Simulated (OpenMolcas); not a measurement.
Multiconfigurational calculation for Ce³⁺ complex

Ce³⁺ with 6 ligands (F; octahedron, 2.151 Å), embedded in KCdF3 by model potentials and point charges, whose field is part of the energies. Computed at this level: state-averaged CASSCF, active space 1 electron in the shell 4f, basis ANO-RCC-VDZP on the metal and ANO-RCC-VDZP on the ligands, DKH2 scalar Hamiltonian, spin-orbit coupling by RASSI with atomic mean-field integrals (OpenMolcas).

Input file:
```
&GATEWAY
Basis set
Ce.ANO-RCC-VDZP.
Ce1 0.0 0.0 0.0 Angstrom
End of basis
Basis set
F.ANO-RCC-VDZP.
L1 2.151000 0.000000 0.000000 Angstrom
L2 0.000000 2.151000 0.000000 Angstrom
L3 0.000000 0.000000 2.151000 Angstrom
End of basis
Basis set
Cd.EMB-AIMP.Lopez-Moraza.11s7p.1s1p.ECP.KCdF3.
PseudoCharge
* 3 symmetry-unique lattice sites within 7.6 angstrom
End of basis
Basis set
K.EMB-AIMP.Lopez-Moraza.0s.0s.ECP.KCdF3.
PseudoCharge
* 16 symmetry-unique lattice sites within 7.6 angstrom
End of basis
Basis set
Cd.EMB-AIMP.Lopez-Moraza.0s.0s.ECP.KCdF3.
PseudoCharge
* 10 symmetry-unique lattice sites within 7.6 angstrom
End of basis
Basis set
F.EMB-AIMP.Lopez-Moraza.0s.0s.ECP.KCdF3.
PseudoCharge
* 27 symmetry-unique lattice sites within 7.6 angstrom
End of basis
Symmetry
XYZ
AngMom=0.0 0.0 0.0
AMFI
RICD
XField
1533 Angstrom 0
* Evjen-weighted lattice charges
&SEWARD
&RASSCF
FileOrb=start.orb
Symmetry=2
Spin=2
nActEl=1 0 0
Inactive=30 27
Ras2=0 7
CIRoot=7 7 1
SDav=7
CIMx=300
Iter=150 100
PrWF=0.3
OrbListing=Nothing
MaxOrb=0
LevShft=1.0
>>> COPY $Project.JobIph JOB001
&RASSI
NrOfJobIphs=1 7
1 2 3 4 5 6 7
IphNames
JOB001
EJob
SpinOrbit
DIPRint=1.0
SOCoupling=1000.0
Subsets=2
Property=9
'ANGMOM' 1 'ANGMOM' 2 'ANGMOM' 3 'MLTPL  1' 1 'MLTPL  1' 2 'MLTPL  1' 3
'AMFI' 1 'AMFI' 2 'AMFI' 3
SOProperty=3
'ANGMOM' 1 'ANGMOM' 2 'ANGMOM' 3
```

The file start.orb holds starting orbitals from an earlier step. A driver script formed the levels outside the program, from RASSI's spin-orbit matrix and the active-space energies, averaged over the components of each term or state.

Hardware: 1 thread of Arm Neoverse V2, 24 GiB of memory available, shared host.

Launched with:
```bash
OMP_NUM_THREADS=1 MOLCAS_MEM=2457 MOLCAS_PROJECT=a pymolcas a.inp > a.log  # once for each step of the input, in one work folder
```

The program's output (extracts):
```
--- SEWARD ---
Basis set label: CE.ANO-RCC...7S6P4D2F1G.

      Electronic valence basis set:
      ------------------
      Associated Effective Charge  58.000000 au
      Associated Actual Charge     58.000000 au
      Nuclear Model: Point charge

      Shell  nPrim  nBasis  Cartesian Spherical Contaminant
         s      25       7        X
         p      22       6        X
         d      15       4                 X
         f      11       2                 X
         g       4       1                 X
                  Relativistic Douglas-Kroll-Hess integrals:
                    - DKH order of Hamiltonian: 2
                    - DKH order of Properties : 0
                  Atomic mean-field integrals
--- RASSCF ---
Wave function specifications:
      -----------------------------

      Number of closed shell electrons         114
      Number of electrons in active shells       1
      Max number of holes in RAS1 space          0
      Max nr of electrons in RAS3 space          0
      Number of inactive orbitals               57
      Number of active orbitals                  7
      Number of secondary orbitals             112
      Spin quantum number                      0.5
      State symmetry                             2
Orbital specifications:
      -----------------------

      Symmetry species                           1   2
                                                ag  au
      Frozen orbitals                            0   0
      Inactive orbitals                         30  27
      Active orbitals                            0   7
      RAS1 orbitals                              0   0
      RAS2 orbitals                              0   7
      RAS3 orbitals                              0   0
      Secondary orbitals                        60  52
      Deleted orbitals                           0   0
      Number of basis functions                 90  86
      Number of CSFs                             7
      Number of root(s) required                 7
      Iter CI   SX   CI       RASSCF       Energy    max ROT     max BLB   max BLB  Level Ln srch  Step   QN
          iter iter root      energy       change     param      element    value   shift minimum  type update
 Nr of preliminary CI iterations:   1
      Total energies have been shifted. Add                -9000.00 au
        1   1   10    0  -451.76727094    0.00E+00  -6.73E-02   26  68 2 -2.97E-01*  0.65   0.00    SX    NO
        2   1   10    0  -452.48709922   -7.20E-01*  3.55E-02   30  33 1  1.33E-01*  0.78   0.00    SX    NO
        3   1    9    0  -452.55006993   -6.30E-02*  1.63E-02   30  33 1  6.22E-02*  0.82   0.00    SX    NO
        4   1    8    0  -452.56355108   -1.35E-02* -8.32E-03   30  33 1  3.21E-02*  0.83   0.00    SX    NO
        5   1    8    0  -452.56720342   -3.65E-03*  9.01E-03   30  33 1  1.64E-02*  0.84   2.15    LS   YES
        6   1    8    0  -452.56866332   -1.46E-03*  1.23E-03   12  31 2  4.24E-03*  0.84   1.06    QN   YES
        7   1    7    0  -452.56876407   -1.01E-04*  8.13E-04   12  31 2  2.59E-03*  0.84   1.67    LS   YES
        8   1    7    0  -452.56878332   -1.93E-05*  5.34E-04   12  31 2  1.50E-03*  0.84   1.01    QN   YES
        9   1    7    0  -452.56879496   -1.16E-05*  2.72E-04   12  31 2  8.54E-04*  0.84   1.51    LS   YES
       10   1    7    0  -452.56879647   -1.51E-06*  2.17E-04   10  46 1  5.54E-04*  0.84   1.01    QN   YES
       11   1    6    0  -452.56879831   -1.84E-06*  1.20E-04   12  31 2  2.33E-04*  0.84   1.55    LS   YES
       12   1    6    0  -452.56879856   -2.55E-07*  4.18E-05    9  47 2  1.51E-04*  0.84   0.98    QN   YES
       13   1    5    0  -452.56879867   -1.02E-07*  3.73E-05   12  44 2  4.80E-05   0.84   1.44    QN   YES
       14   1    4    0  -452.56879868   -1.49E-08*  6.18E-06   20  34 1  1.42E-05   0.84   1.23    QN   YES
       15   1    4    0  -452.56879867    1.45E-08*  4.25E-06   25  32 1  6.19E-06   0.84   0.02    LS   YES
       16   1    4    0  -452.56879866    1.74E-09  -5.37E-06   20  34 1  1.17E-05   0.84  -0.04    QN   YES
      Convergence after 16 iterations
       17   1    4    0  -452.56879867   -1.40E-09  -5.37E-06   25  32 1  4.41E-06   0.84  -0.04    QN   YES
      Natural orbitals and occupation numbers for root  1
      sym 2:   0.000000   1.000000  -0.000000   0.000000  -0.000000   0.000000   0.000000
      Natural orbitals and occupation numbers for root  2
      sym 2:   0.000000  -0.000000   0.000000  -0.000000  -0.000000   1.000000   0.000000
      Natural orbitals and occupation numbers for root  3
      sym 2:  -0.000000  -0.000000   0.000000   0.000000   1.000000  -0.000000  -0.000000
::    RASSCF root number  1 Total energy:  -9452.57727086
::    RASSCF root number  2 Total energy:  -9452.57231253
::    RASSCF root number  3 Total energy:  -9452.57231253
::    RASSCF root number  4 Total energy:  -9452.57231253
::    RASSCF root number  5 Total energy:  -9452.56246073
::    RASSCF root number  6 Total energy:  -9452.56246073
::    RASSCF root number  7 Total energy:  -9452.56246073
--- RASSI ---
SPIN-FREE ENERGIES:
  (Shifted by EMIN (a.u.) =      -9452.5772708621)

 SF State       Relative EMIN(au)   Rel lowest level(eV)    D:o, cm**(-1)

     1             0.0000000000        0.0000000000              0.0000
     2             0.0049583269        0.1349229491           1088.2270
     3             0.0049583269        0.1349229491           1088.2270
     4             0.0049583269        0.1349229491           1088.2270
     5             0.0148101306        0.4030041842           3250.4480
     6             0.0148101306        0.4030041842           3250.4480
     7             0.0148101306        0.4030041842           3250.4480
     Dipole printing threshold changed to   1.00000000E+00
Eigenvalues of complex Hamiltonian:
   -----------------------------------
  (Shifted by EMIN (a.u.) =      -9452.5772708621)

 SO State       Relative EMIN(au)   Rel lowest level(eV)    D:o, cm**(-1)

     1            -0.0037922102        0.0000000000              0.0000
     2            -0.0037922102        0.0000000000              0.0000
     3             0.0029824823        0.1843487759           1486.8732
     4             0.0029824823        0.1843487759           1486.8732
     5             0.0029824823        0.1843487750           1486.8731
     6             0.0029824823        0.1843487750           1486.8731
     7             0.0072354160        0.3000769951           2420.2842
     8             0.0072354160        0.3000769951           2420.2842
     9             0.0153766007        0.5216099167           4207.0677
    10             0.0153766007        0.5216099167           4207.0677
    11             0.0153766007        0.5216099178           4207.0677
    12             0.0153766007        0.5216099178           4207.0677
    13             0.0191440008        0.6241260977           5033.9165
    14             0.0191440008        0.6241260977           5033.9165
Weights of the five most important spin-orbit-free states for each spin-orbit state.

 SO State  Total energy (au)           Spin-free states, spin, and weights
 -------------------------------------------------------------------------------------------------------
    1        -0.003792       1 0.5  0.6561    4 0.5  0.1146    3 0.5  0.1146    2 0.5  0.1146    5 0.5  0.0000
    2        -0.003792       1 0.5  0.6561    4 0.5  0.1146    3 0.5  0.1146    2 0.5  0.1146    5 0.5  0.0000
    3         0.002982       4 0.5  0.4707    2 0.5  0.2210    7 0.5  0.1286    3 0.5  0.0877    6 0.5  0.0873
    4         0.002982       4 0.5  0.4707    2 0.5  0.2209    7 0.5  0.1283    3 0.5  0.0879    6 0.5  0.0876
    5         0.002982       3 0.5  0.4316    2 0.5  0.2985    5 0.5  0.1424    6 0.5  0.0595    4 0.5  0.0493
    6         0.002982       3 0.5  0.4320    2 0.5  0.2988    5 0.5  0.1424    6 0.5  0.0596    4 0.5  0.0486
    7         0.007235       1 0.5  0.3439    3 0.5  0.2187    2 0.5  0.2187    4 0.5  0.2187    6 0.5  0.0000
    8         0.007235       1 0.5  0.3439    3 0.5  0.2187    2 0.5  0.2187    4 0.5  0.2187    6 0.5  0.0000
    9         0.015377       7 0.5  0.4119    6 0.5  0.3640    4 0.5  0.1366    2 0.5  0.0478    3 0.5  0.0362
   10         0.015377       7 0.5  0.4119    6 0.5  0.3640    4 0.5  0.1366    2 0.5  0.0478    3 0.5  0.0362
   11         0.015377       5 0.5  0.5161    6 0.5  0.1556    3 0.5  0.1108    7 0.5  0.1078    2 0.5  0.0992
   12         0.015377       5 0.5  0.5161    6 0.5  0.1556    3 0.5  0.1108    7 0.5  0.1078    2 0.5  0.0992
```

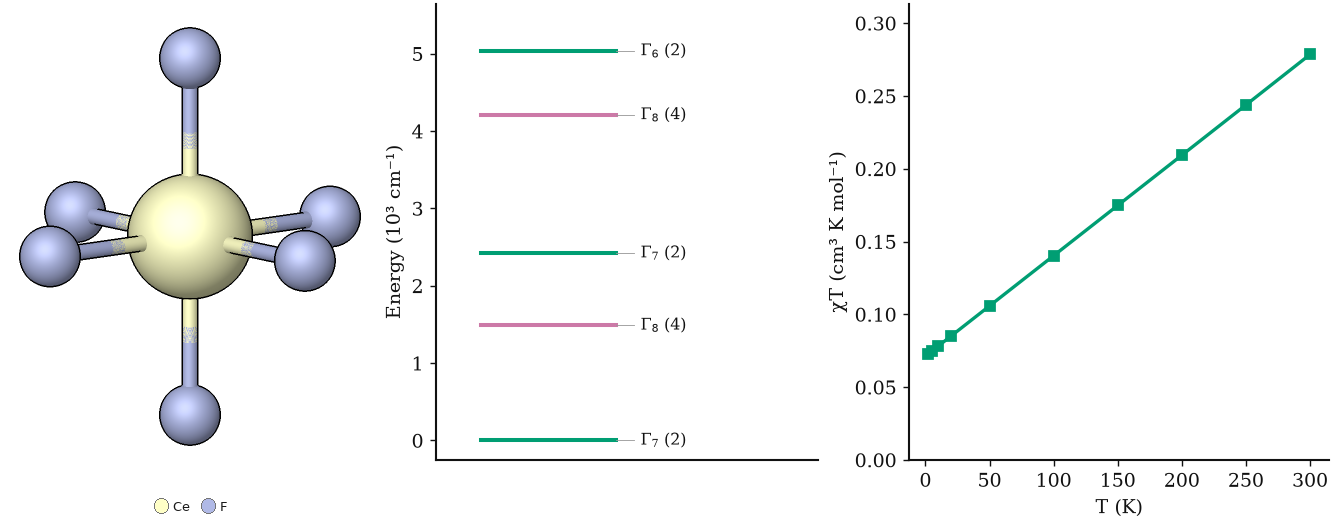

*Ce³⁺ (4f) as a dopant in KCdF₃, a cluster with its 6 nearest F⁻ at 2.151 Å (octahedron) embedded in model potentials and point charges; the geometry was set, not optimised, and its levels and susceptibility. Labels give the representation in O, Td, D4 or D3 as the site allows (double group for half-integer spin) where it could be assigned and, in brackets, the degeneracy; spin-free states, where drawn, share the zero of the spin-orbit levels. Powder susceptibility by Van Vleck's formula.*

The ground level is Γ₇, a Kramers doublet, 100 % from states of spin multiplicity 2, effective J = 2.60, with |mJ| = 3/2 the largest share (80 %). Its principal g values are 0.87, 0.87 and 0.87, isotropic. The next level lies at 1,490 cm⁻¹ (Γ₈). The lowest J multiplet spreads over 1,490 cm⁻¹. χT is 0.0727 cm³ K mol⁻¹ at 2 K and 0.279 at 300 K, an effective moment of 1.49 μB. The active orbitals hold 98 to 100 % metal character (Löwdin), and the Mulliken charge of the metal is +2.18.

Results in brief:

| quantity | value |
| --- | --- |
| outcome | converged |
| energy of the lowest spin-free term | −9452.57727 hartree |
| energy of the lowest spin-orbit level | −9452.58106 hartree |
| largest spread among components of a term | 0.0 cm⁻¹ |
| wall time | 17 s |
| peak memory | 0.6 GiB |

Remarks:

To bear in mind: the geometry is set by hand, with no relaxation.
